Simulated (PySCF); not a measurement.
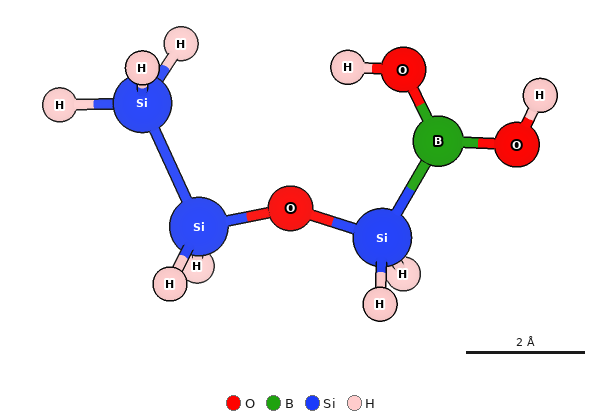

*The structure (ball-and-stick view, seen at a tilt).*

Bond lengths as drawn: B–O 1.35 to 1.36 Å, B–Si 1.97 Å, H–O 0.96 Å, H–Si 1.47 Å, O–Si 1.63 to 1.64 Å and Si–Si 2.30 Å.

**NMR shielding calculation of BSi3H9O3**

BSi3H9O3, SMILES OB(O)[SiH2]O[SiH2][SiH3], computed with GIAO PBE0/pcSseg-1 NMR shielding, non-relativistic, gas phase (PySCF 2.14.0).

The geometry comes from this level: GFN2-xTB. It belongs to a series of runs on one base structure; here: PBE0/pcSseg-1; damp 0.3. Figures and captions count atoms from 1; the log counts them from 0 in places.

Input file:
```
{"job": {"kind": "nmr", "xc": "PBE0", "basis": "pcSseg-1", "pop": false, "scf": {"damp": 0.3}}, "charge": 0, "multiplicity": 1}
O     -1.853213     1.340352     1.023797
B     -2.396472     0.213296     0.482205
O     -3.728046     0.049080     0.639808
Si    -1.378430    -1.160610    -0.491989
O      0.164848    -0.599301    -0.445478
Si     1.743200    -0.763383    -0.802187
Si     2.689218     1.025042     0.295048
H     -0.910002     1.451504     0.912070
H     -4.159666     0.757386     1.125022
H     -1.324195    -2.517140     0.078757
H     -1.683490    -1.376518    -1.916153
H      1.858699    -0.752209    -2.266213
H      2.166354    -2.097036    -0.356768
H      4.153268     1.001435     0.210417
H      2.278370     2.337158    -0.230337
H      2.371959     1.099888     1.730590
```

The first line tells a small driver script what to run in PySCF; the rest is the geometry in Å.

Launched with:
```bash
OMP_NUM_THREADS=1 python <driver script> task.json out
```

Log:
```
damping 0.30 in the first 6 cycles
final grid: 128960 points
cycle   1  E = -1123.6561836290  dE =  7.013e-01  |g| = 1.115e+00  |ddm| = 3.578e+00
cycle   2  E = -1123.7397804540  dE = -8.360e-02  |g| = 8.758e-01  |ddm| = 1.282e+00
cycle   3  E = -1123.7890901359  dE = -4.931e-02  |g| = 7.059e-01  |ddm| = 1.042e+00
cycle   4  E = -1123.8155124113  dE = -2.642e-02  |g| = 5.728e-01  |ddm| = 8.527e-01
cycle   5  E = -1123.8342680155  dE = -1.876e-02  |g| = 4.776e-01  |ddm| = 7.343e-01
cycle   6  E = -1123.7591083126  dE =  7.516e-02  |g| = 7.949e-01  |ddm| = 9.637e-01
cycle   7  E = -1123.6091886435  dE =  1.499e-01  |g| = 1.264e+00  |ddm| = 1.387e+00
cycle   8  E = -1123.8723280128  dE = -2.631e-01  |g| = 5.442e-02  |ddm| = 7.222e-01
cycle   9  E = -1123.8727452174  dE = -4.172e-04  |g| = 2.846e-02  |ddm| = 4.092e-02
cycle  10  E = -1123.8728810478  dE = -1.358e-04  |g| = 2.803e-03  |ddm| = 1.553e-02
cycle  11  E = -1123.8728821975  dE = -1.150e-06  |g| = 1.635e-03  |ddm| = 3.240e-03
cycle  12  E = -1123.8728826561  dE = -4.586e-07  |g| = 2.267e-04  |ddm| = 1.115e-03
cycle  13  E = -1123.8728826671  dE = -1.103e-08  |g| = 3.415e-05  |ddm| = 2.404e-04
cycle  14  E = -1123.8728826674  dE = -2.481e-10  |g| = 9.590e-06  |ddm| = 4.210e-05
converged SCF energy = -1123.8728826674

GIAO shielding tensors (ppm)
atom      isotropic    diamagn.    paramagn.     s11        s22        s33       span
  0 O      179.820     392.120    -212.300      7.040    248.596    283.824    276.784
  1 B       70.666     200.972    -130.306     54.119     60.558     97.321     43.202
  2 O      193.332     383.523    -190.191     67.213    233.164    279.620    212.407
  3 Si     388.056     881.485    -493.429    323.755    352.890    487.525    163.770
  4 O      348.689     404.472     -55.783    273.933    364.338    407.797    133.865
  5 Si     374.962     880.652    -505.690    307.847    350.311    466.729    158.882
  6 Si     470.181     880.823    -410.642    448.696    470.847    491.000     42.303
  7 H       26.154      36.852     -10.698     19.319     24.576     34.566     15.247
  8 H       26.893      29.705      -2.812     21.966     22.579     36.135     14.169
  9 H       26.573      29.489      -2.915     22.869     25.550     31.302      8.433
 10 H       26.577      29.351      -2.774     22.856     25.515     31.360      8.504
 11 H       26.121      29.149      -3.028     22.570     24.965     30.829      8.260
 12 H       26.131      29.173      -3.042     22.527     25.026     30.841      8.314
 13 H       28.511      28.495       0.016     25.288     25.680     34.566      9.278
 14 H       28.175      30.055      -1.880     25.231     26.278     33.016      7.785
 15 H       28.199      30.260      -2.061     25.159     26.527     32.911      7.752
```

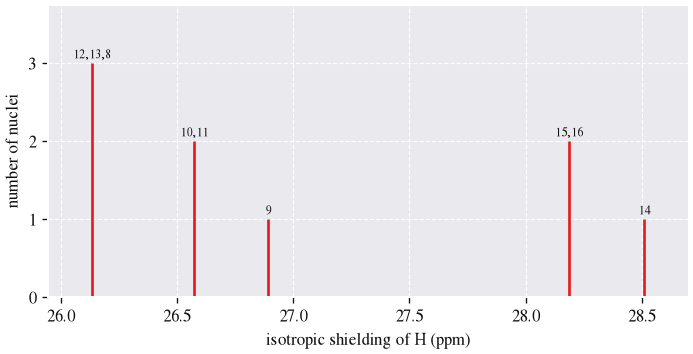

*Isotropic shieldings of the hydrogen nuclei in this fixed geometry, labelled by atom number; shielding grows to the right, so chemical shift grows to the left.*

The least shielded is H12 (26.1 ppm), the most shielded H14 (28.5 ppm).

Results in brief:

| quantity | value |
| --- | --- |
| outcome | converged |
| total energy | −1123.872883 hartree |
| HOMO | −8.03 eV |
| LUMO | −0.62 eV |
| dipole moment | 0.89 D |
| isotropic shielding, O | 179.8 to 348.7 ppm |
| isotropic shielding, B | 70.7 ppm |
| isotropic shielding, Si | 375.0 to 470.2 ppm |
| isotropic shielding, H | 26.1 to 28.5 ppm |
| hardware | 1 CPU thread, shared host |
| wall time | 27 s |
| peak memory | 0.84 GiB |

Remarks:

Settings chosen away from the usual ones: PBE0/pcSseg-1; damp 0.3.

Hardware: one thread of Arm Neoverse V1. The machine was shared with other jobs.
